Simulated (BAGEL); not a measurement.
**RI-MP2/def2-TZVP (density fitting with qzvpp-jkfit) run of C2H3S− (SMILES C=C[S-])**

Aim: the energy change on altering one bond length of C2H3S− at RI-MP2/def2-TZVP (density fitting with qzvpp-jkfit), from 2 runs. 

Program for the calculation: BAGEL 1.2.2.

1 further run of the same task is left out (set aside as unsound or not needed).

### Step 1. Starting point

C2H3S−: 6 atoms, total charge -1, spin state singlet. As SMILES, `C=C[S-]`. The shape is that of a GFN2-xTB optimisation.

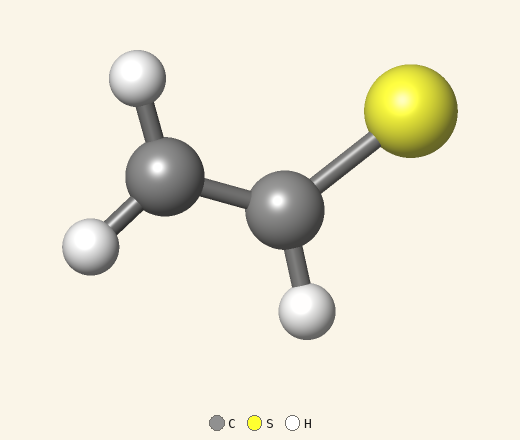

The structure, seen from a chosen angle (carbon grey, sulfur yellow, hydrogen white).

### Step 2. The energy at RI-MP2/def2-TZVP (density fitting with qzvpp-jkfit)

File input.json:

```json
{ "bagel": [

{
  "title": "molecule",
  "basis": "def2-tzvp.json",
  "df_basis": "qzvpp-jkfit",
  "angstrom": "true",
  "geometry": [
    { "atom": "C", "xyz": [   -0.460730,    0.221690,   -0.536290 ] },
    { "atom": "C", "xyz": [    0.382310,   -0.064990,    0.464320 ] },
    { "atom": "S", "xyz": [    0.942830,   -1.607330,    0.925770 ] },
    { "atom": "H", "xyz": [   -0.871980,   -0.551520,   -1.166630 ] },
    { "atom": "H", "xyz": [   -0.761760,    1.239390,   -0.754870 ] },
    { "atom": "H", "xyz": [    0.769320,    0.762760,    1.067700 ] }
  ]
},
{ "title": "hf", "charge": -1 },
{ "title": "mp2", "charge": -1, "ncore": 7 }

]}
```

The basis set def2-TZVP is read from a file made from the Basis Set Exchange's data (not shown).

The run is started by

```
$ BAGEL_NUM_THREADS=1 BAGEL input.json > input.out
```

Log:

```text
* using 1 threads per process

  ===============================================================
  ===============================================================

  *** Geometry ***

  { "atom" : "C", "xyz" : [     -0.870654,      0.418933,     -1.013441 ] },
  { "atom" : "C", "xyz" : [      0.722461,     -0.122813,      0.877438 ] },
  { "atom" : "S", "xyz" : [      1.781690,     -3.037413,      1.749452 ] },
  { "atom" : "H", "xyz" : [     -1.647803,     -1.042222,     -2.204611 ] },
  { "atom" : "H", "xyz" : [     -1.439518,      2.342108,     -1.426498 ] },
  { "atom" : "H", "xyz" : [      1.453804,      1.441407,      2.017661 ] },

  Number of auxiliary basis functions:      332

  Since a DF basis is specified, we compute 2- and 3-index integrals:
    o Being stored without compression. Storage requirement is 0.036 GB

  Number of basis functions:      117
  Number of electrons      :       31

    * METHOD: MOLECULE                             0.47

  *** RHF ***

  === Nuclear Repulsion ===
    85.2877944158

      * DIIS with orbital gradients will be used.

  === RHF iteration (def2-tzvp.json) ===
      0       -474.87082345          0.01870122           0.10
      1       -474.99572446          0.00999477           0.10
      2       -475.03521145          0.00176609           0.10
      3       -475.03712686          0.00057183           0.10
      4       -475.03737217          0.00017179           0.09
      5       -475.03740952          0.00006909           0.10
      6       -475.03741837          0.00003977           0.10
      7       -475.03742036          0.00000754           0.10
      8       -475.03742044          0.00000323           0.10
      9       -475.03742045          0.00000159           0.10
     10       -475.03742045          0.00000058           0.10
     11       -475.03742045          0.00000022           0.10
     12       -475.03742045          0.00000013           0.10
     13       -475.03742045          0.00000004           0.10
     14       -475.03742045          0.00000001           0.09
    * SCF iteration converged.

    * Permanent dipole moment:
           (    0.377502,    -0.989779,     0.319587) a.u.

    * METHOD: HF                                   1.82

  *** RHF ***

  === Nuclear Repulsion ===
    85.2877944158

      * DIIS with orbital gradients will be used.

  === RHF iteration (def2-tzvp.json) ===
      0       -475.03742045          0.00000000           0.10
    * SCF iteration converged.

    * Permanent dipole moment:
           (    0.377502,    -0.989778,     0.319587) a.u.

  === DF-MP2 calculation ===

    * freezing 7 orbitals
    * 3-index integral transformation done
    * assembly done

      MP2 correlation energy:   -0.5000609459      0.07

      MP2 total energy:       -475.5374813972

    * METHOD: MP2                                  0.31

  ===============================================================
```

It took 3.3 s on 1 thread of Intel Xeon at 2.50GHz (Skylake/Cascade Lake), shared host.

### Step 3. The distorted shape

File job.json:

```json
{ "bagel": [

{
  "title": "molecule",
  "basis": "def2-tzvp.json",
  "df_basis": "qzvpp-jkfit",
  "angstrom": "true",
  "geometry": [
    { "atom": "C", "xyz": [      -0.255123,       0.608261,      -0.221148 ] },
    { "atom": "C", "xyz": [       0.587917,       0.321581,       0.779462 ] },
    { "atom": "S", "xyz": [       1.148437,      -1.220759,       1.240912 ] },
    { "atom": "H", "xyz": [      -0.871980,      -0.551520,      -1.166630 ] },
    { "atom": "H", "xyz": [      -0.556153,       1.625961,      -0.439728 ] },
    { "atom": "H", "xyz": [       0.974927,       1.149331,       1.382842 ] }
  ]
},

{
  "title": "hf",
  "charge": -1
},

{
  "title": "mp2",
  "charge": -1,
  "ncore": 7
}

]}
```

The basis set def2-TZVP is read from a file made from the Basis Set Exchange's data (not shown).

The run is started by

```
$ BAGEL_NUM_THREADS=1 BAGEL job.json > job.out
```

Log:

```text
* using 1 threads per process

  ===============================================================
  ===============================================================

  *** Geometry ***

  { "atom" : "C", "xyz" : [     -0.482113,      1.149447,     -0.417909 ] },
  { "atom" : "C", "xyz" : [      1.111002,      0.607700,      1.472970 ] },
  { "atom" : "S", "xyz" : [      2.170231,     -2.306900,      2.344984 ] },
  { "atom" : "H", "xyz" : [     -1.647803,     -1.042222,     -2.204611 ] },
  { "atom" : "H", "xyz" : [     -1.050977,      3.072621,     -0.830965 ] },
  { "atom" : "H", "xyz" : [      1.842345,      2.171921,      2.613193 ] },

  Number of auxiliary basis functions:      332

  Since a DF basis is specified, we compute 2- and 3-index integrals:
    o Being stored without compression. Storage requirement is 0.036 GB

  Number of basis functions:      117
  Number of electrons      :       31

    * METHOD: MOLECULE                             0.38

  *** RHF ***

  === Nuclear Repulsion ===
    83.7284101119

      * DIIS with orbital gradients will be used.

  === RHF iteration (def2-tzvp.json) ===
      0       -474.78007048          0.01814074           0.09
      1       -474.90133305          0.01064226           0.08
      2       -474.94979418          0.00192050           0.08
      3       -474.95229602          0.00057634           0.09
      4       -474.95258797          0.00016241           0.11
      5       -474.95263061          0.00006379           0.10
      6       -474.95263575          0.00002647           0.10
      7       -474.95263654          0.00000885           0.11
      8       -474.95263659          0.00000276           0.12
      9       -474.95263660          0.00000136           0.12
     10       -474.95263660          0.00000057           0.12
     11       -474.95263660          0.00000021           0.10
     12       -474.95263660          0.00000007           0.11
     13       -474.95263660          0.00000004           0.10
     14       -474.95263660          0.00000001           0.10
     15       -474.95263660          0.00000000           0.10
    * SCF iteration converged.

    * Permanent dipole moment:
           (    0.182149,    -1.139351,     0.054232) a.u.

    * METHOD: HF                                   1.92

  *** RHF ***

  === Nuclear Repulsion ===
    83.7284101119

      * DIIS with orbital gradients will be used.

  === RHF iteration (def2-tzvp.json) ===
      0       -474.95263660          0.00000000           0.08
    * SCF iteration converged.

    * Permanent dipole moment:
           (    0.182149,    -1.139351,     0.054231) a.u.

  === DF-MP2 calculation ===

    * freezing 7 orbitals
    * 3-index integral transformation done
    * assembly done

      MP2 correlation energy:   -0.5081172634      0.08

      MP2 total energy:       -475.4607538658

    * METHOD: MP2                                  0.30

  ===============================================================
```

It took 3.3 s on 1 thread of Intel Xeon at 2.50GHz (Skylake/Cascade Lake), shared host.

### Step 4. Outcome

At RI-MP2/def2-TZVP (density fitting with qzvpp-jkfit), 7 core orbitals frozen:

| quantity | value |
| --- | --- |
| first shape: total energy | -475.53748 Eh |
| first shape: correlation energy (7 core orbitals frozen) | -500.1 mEh |
| distorted shape: total energy | -475.46075 Eh |
| distorted shape: correlation energy (7 core orbitals frozen) | -508.1 mEh |
| energy change with the C1–H4 bond stretched from 1.079 to 1.618 Å | 2.088 eV |

What this shows: With the C1–H4 bond stretched from 1.079 to 1.618 Å the energy rises by 2.09 eV (48 kcal/mol). The first shape isn't relaxed at this level, so the change isn't measured from a minimum.
